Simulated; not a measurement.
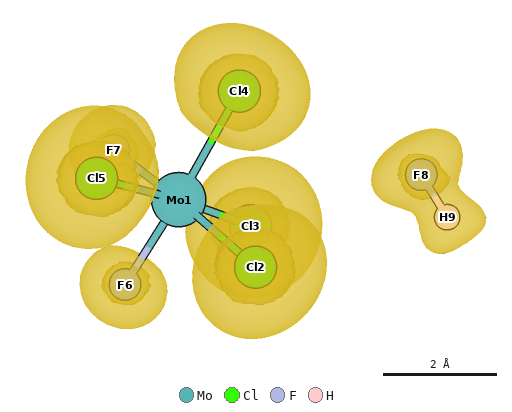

Figure. Cl4F2Mo···HF. Isosurface of the electron localisation function at 0.75 (yellow), seen from one side. Only the valence region is drawn (cores and ρ < 0.01 e/Å³ removed).

Core potentials replace the inner electrons of Mo.

All numbers below come from RHF/def2-SVP.

```xyz
9

Mo   -0.3351   -0.2602   -0.2193
Cl   -0.2336   -0.1480    2.0429
Cl    1.9352   -0.3538   -0.3862
Cl   -0.3726    1.9763   -0.4576
Cl   -2.6215   -0.3593   -0.1687
F    -0.3434   -2.0783   -0.1157
F    -0.4209   -0.4525   -2.0248
F     2.2181    2.4986    1.9507
H     2.5435    2.1858    2.7310
```

**Identify the bonds, lone pairs and shells in this picture.**

At this value the surface marks out four regions wrapped around Cl (the valence shell of each), two regions wrapped around F (the valence shell of each) and one joined region spread over several atoms (F, H), in which their bonds and any lone pairs are merged.

Values along some short contacts:
Cl4···F8 (3.58 Å): the ELF dips to about 0 between them: a non-bonded, intermolecular contact. Mo–F (1.82 Å): the ELF peaks at about 0.85 in the valence shell of F, 0.5 Å from its nucleus, and drops to about 0.25 between the two atoms.

Run time: the run behind this (9 atoms in its input) needed 80 s of wall time on 4 threads of Arm Neoverse V2, with a peak memory of 0.55 GiB. Command: `dft run input.yaml --threads 4 --pin off --max-ram 5120MiB --backend cpu --events-out ev --progress --plain --runs-dir out`. The host was shared, so the time is rough. The program was a development build.
